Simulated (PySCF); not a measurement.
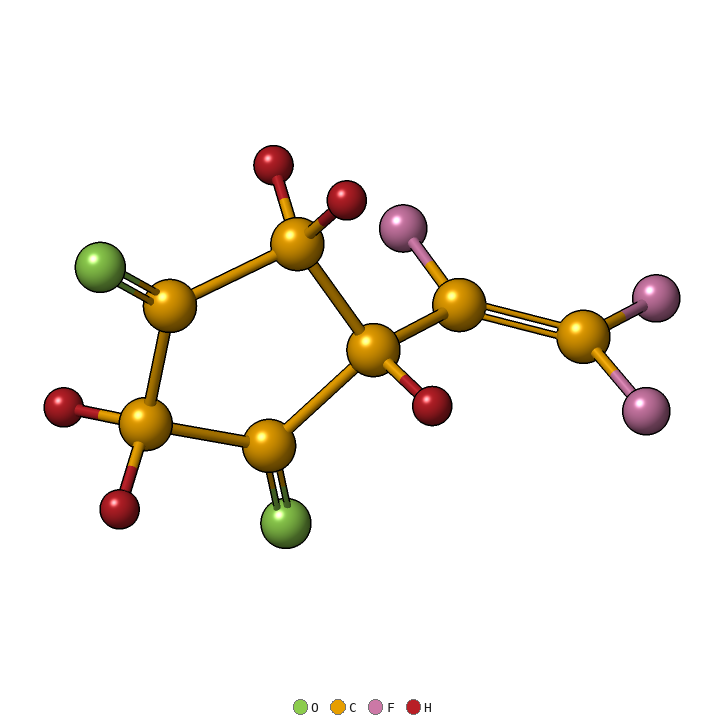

Source: calculation with PySCF.

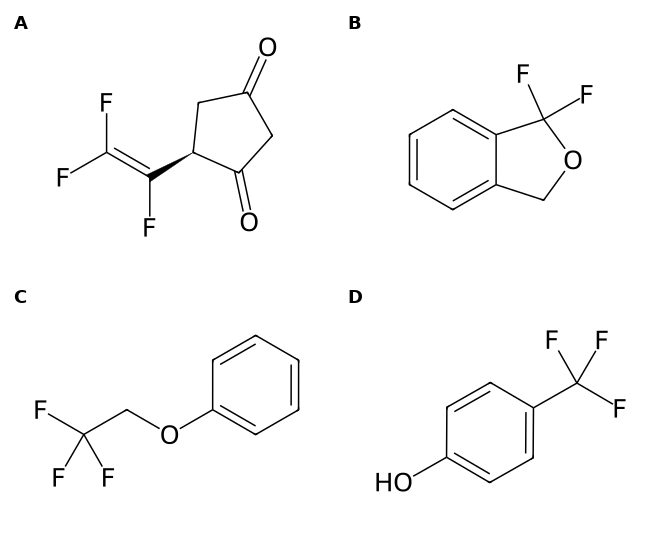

> Which structural formula matches the 3D model?

A, `O=C1CC(=O)[C@@H](C(F)=C(F)F)C1`.

Cost: 4 timed runs behind this (inputs of 16 to 19 atoms) took 2.7 to 9.3 min of wall time each, on one thread (processor not recorded).
